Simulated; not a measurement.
# RbH (model cell, started as wurtzite): heat capacity C_V against temperature, fitted and tested on a withheld row

System: RbH (model cell, started as wurtzite), 2 Rb and 2 H in the cell, space group P6_3/mmc. Cell as run: a = 4.955, b = 4.955, c = 5.890 Å, angles 90.0, 90.0, 120.0°, 4 atoms. From the study “RbH (model cell, started as wurtzite): from the cell to its phonons”.

Method: DFT PBEsol, scalar-relativistic, plane waves, PAW. Settings shared by all rows: cutoff 420 eV, 6×6×4 k-mesh, 2×2×2 q-mesh, fixed occupations. The program's warnings: phonon interpolation lacks quadrupole term. Without the field, the optical modes at Γ span 55 to 568 cm⁻¹. With the macroscopic field of the longitudinal modes the top of the zone-centre spectrum lies at 728 cm⁻¹, against 568 cm⁻¹ without it. The starting cell was built on a prototype and not taken from a measurement, so the phase need not exist. These are harmonic frequencies at zero temperature: anharmonic shifts, linewidths and thermal expansion are left out.

Harmonic thermodynamic functions per atom, from the density of states. Interpolated from a 2×2×2 q mesh.

Computed values, one withheld:

| temperature (K) | heat capacity C_V (J/mol-atom/K) |
| --- | --- |
| 0 | 0.00 |
| 50 | 9.73 |
| 100 | 12.00 |
| 200 | 16.07 |
| 300 | 19.42 |
| 400 | 21.36 |
| 500 | ? |
| 600 | 23.17 |
| 700 | 23.60 |
| 800 | 23.90 |
| 900 | 24.11 |
| 1000 | 24.26 |

**Question.** Choose a law, fit it, and give the withheld heat capacity C_V (temperature = 500 K).

**Law.** At high temperature the harmonic heat capacity approaches 3R as C_V = 3R (1 − Θ²/20T² + b/T⁴), a parabola in 1/T², with Θ the second-moment Debye temperature. Only rows above 0.85 × 3R are used. In symbols, C_V = c0 + c1 w + c2 w², w = 10⁴/T², with heat capacity C_V in J/mol-atom/K.

**Fit.** Least squares on 6 rows gives c0 = 24.9239, c1 = -68.2895 and c2 = 180.328.

| temperature (K) | w | computed | fit | computed − fit |
| --- | --- | --- | --- | --- |
| 400 | 0.0625 | 21.36 | 21.360 | 0.000 |
| 600 | 0.027778 | 23.17 | 23.166 | 0.004 |
| 700 | 0.020408 | 23.60 | 23.605 | -0.005 |
| 800 | 0.015625 | 23.90 | 23.901 | -0.001 |
| 900 | 0.012346 | 24.11 | 24.108 | 0.002 |
| 1000 | 0.01 | 24.26 | 24.259 | 0.001 |

The intercept, 24.92, stands against 3R = 24.94 J/(mol K). From the linear term, Θ = √(−20 × 10⁴ c1 / c0) = 740 K.

**Prediction.** At temperature = 500 K, w = 0.04, so the law predicts 22.481 J/mol-atom/K. The computed value is 22.48 J/mol-atom/K, within one unit of its last digit of the prediction. The row lies between fitted rows, so this is an interpolation. The miss is of the size of the rounding of the printed values.

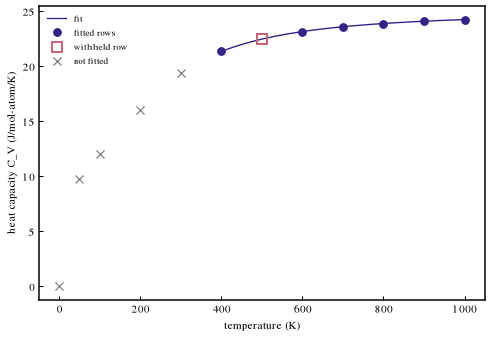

The rows, the fitted law and the withheld row.

Cost of the run (DFPT phonons, PBEsol, RbH, 4 atoms, k-mesh 6×6×4, cutoff 420 eV, q-mesh 2×2×2): 24 s of wall time on 4 threads of Intel Xeon Platinum 8488C (Sapphire Rapids), shared host.

[Hosts, paths, dates, database ids (printed as entryN), source tags and the programs' standing remarks are cut or masked in the printed files.]
